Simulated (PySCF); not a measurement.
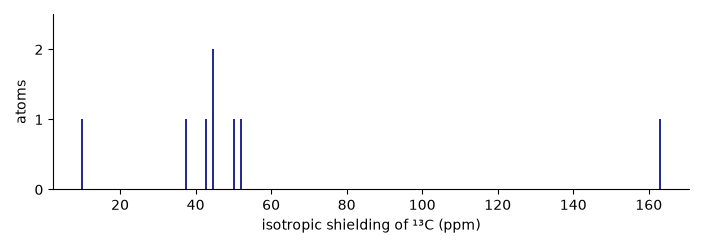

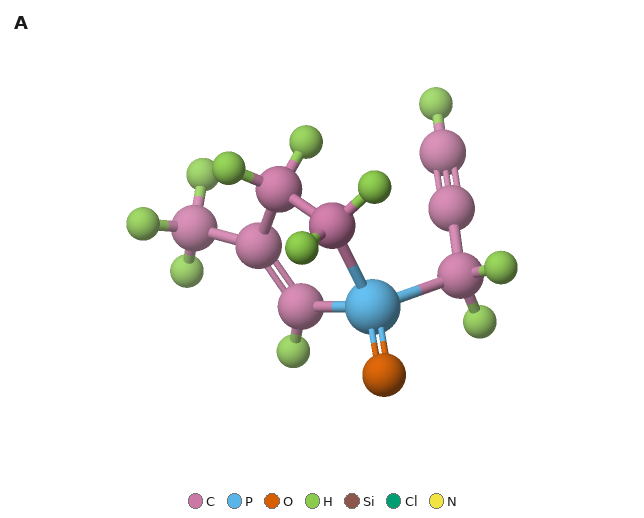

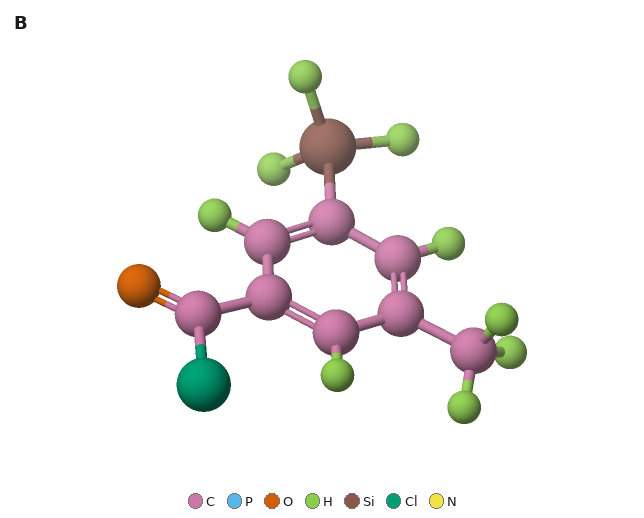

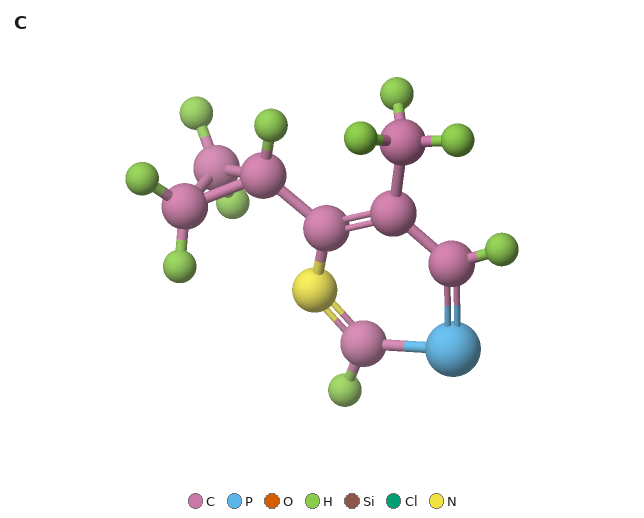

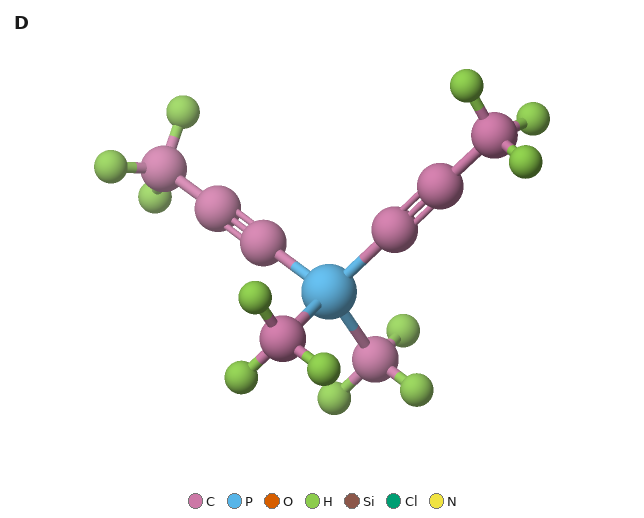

The sticks are computed shieldings of one of the molecules, for one fixed geometry (GFN2-xTB) with near-equal lines merged to their mean. Low shielding means a high chemical shift. Method: GIAO PBE0/pcSseg-1 NMR shielding, non-relativistic, gas phase (PySCF 2.14.0).

> Match the spectrum to a structure.

B, `Cc1cc([SiH3])cc(C(=O)Cl)c1`. Its 8 C atoms give lines at 9.9, 37.4, 42.8, 44.5 (2 atoms), 50.3, 51.9, 163.0 ppm.

The geometry is semi-empirical. Around P, Si such bond lengths and angles can be off by a tenth of an ångström or more and by several degrees, and values that hang on the shape move with them.

Run times: 4 timed runs behind this (PBE0/pcSseg-1 NMR shielding; inputs of 20 to 21 atoms) took 44 to 54 s of wall time each, on one thread of Arm Neoverse V1 or Arm Neoverse V2. The hosts were shared, so the times are rough.
